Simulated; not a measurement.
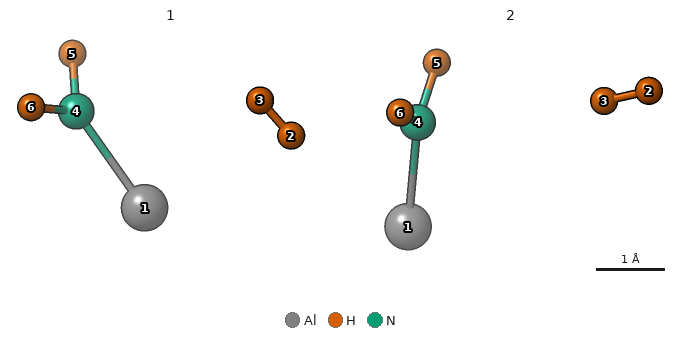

Two geometries of AlNH4, drawn at one scale. One is the start of a relaxation, the other its converged end. Style: ball-and-stick. Shown at a tilt.

These are results of an electronic-structure code, RHF/def2-SVP, not measurements. Set-up: no spin polarisation; force threshold 0.03 eV/Å; at most 50 steps.

**Which geometry has the lower energy?**

Structure 2 is the relaxed one. The run was meant to prepare an end point of a later path (reaction) calculation, from a guessed geometry; whether the relaxed structure still is that end point isn't judged here. After 14 accepted moves (19 points after the start) the energy has fallen by 5.11 kcal/mol. Largest force component: 1.4 eV/Å at the start, 0.026 eV/Å at the end. The line search rejected the trial steps at points 6, 10, 15, 17, 18 of the run, counted from 0. The forces were under the threshold at step 5 (counted from 0), but the run went on from there. Al1 moves most after the best rigid fit: 1.31 Å. By element the largest moves are Al 1.31 Å, H 0.86 Å, N 0.19 Å. Among the contacts that change: H2–H3 0.711 → 0.748 Å. The run took 5.8 s on 1 thread of Arm Neoverse V2 (shared host), peak memory 0.092 GiB.

Limits of the set-up: the start holds two separate molecules, 2.8 Å apart at their closest, whose relative position is a soft coordinate and is computed without a dispersion correction; Hartree-Fock leaves out electron correlation.
